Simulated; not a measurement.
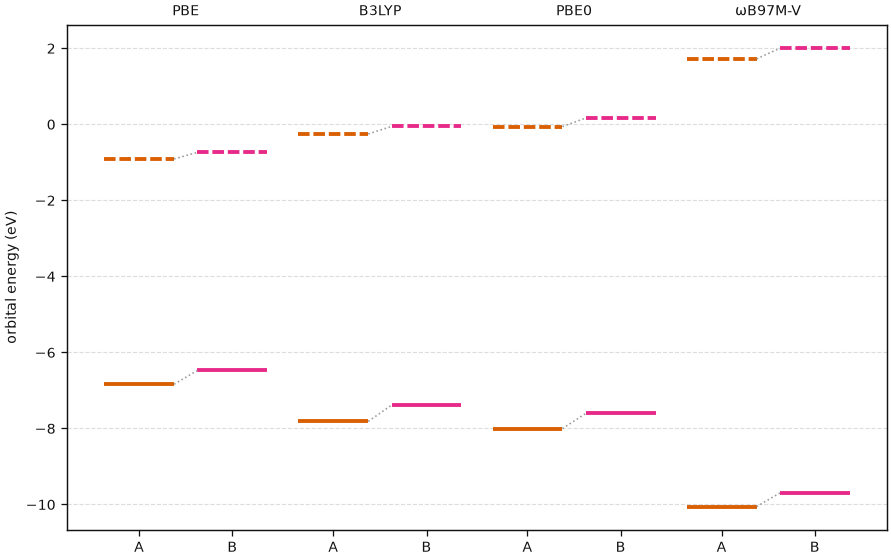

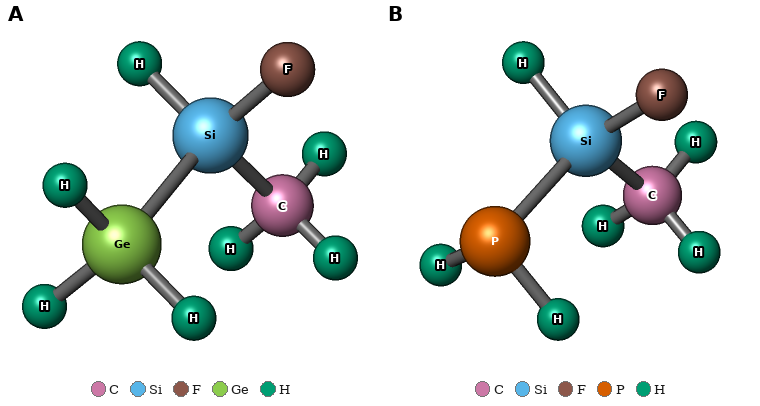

One change: A, CH₇FGeSi (SMILES C[Si@H](F)[GeH3]), becomes B, CH₆FPSi (SMILES C[Si@H](F)P). GeH₃ on Si is replaced by PH₂. HOMO (solid) and LUMO (dashed) computed in def2-TZVPP at PBE0-D4/def2-TZVP geometries, both minima by their frequencies, gas phase. Empty levels above zero depend strongly on the basis.

### What does the change do to HOMO and LUMO?

PBE: the HOMO rises by 0.36 eV, the LUMO rises by 0.17 eV, and the separation goes from 5.93 to 5.74 eV. B3LYP: the HOMO rises by 0.43 eV, the LUMO rises by 0.20 eV, and the separation goes from 7.56 to 7.33 eV. PBE0: the HOMO rises by 0.40 eV, the LUMO rises by 0.22 eV, and the separation goes from 7.94 to 7.77 eV. ωB97M-V: the HOMO rises by 0.36 eV, the LUMO rises by 0.28 eV, and the separation goes from 11.78 to 11.70 eV.

### Do the functionals agree on the effect?

They agree on the direction for both levels; the HOMO shift lies between 0.36 and 0.43 eV and the LUMO shift between 0.17 and 0.28 eV, while the separations themselves differ by up to 6.0 eV between functionals.
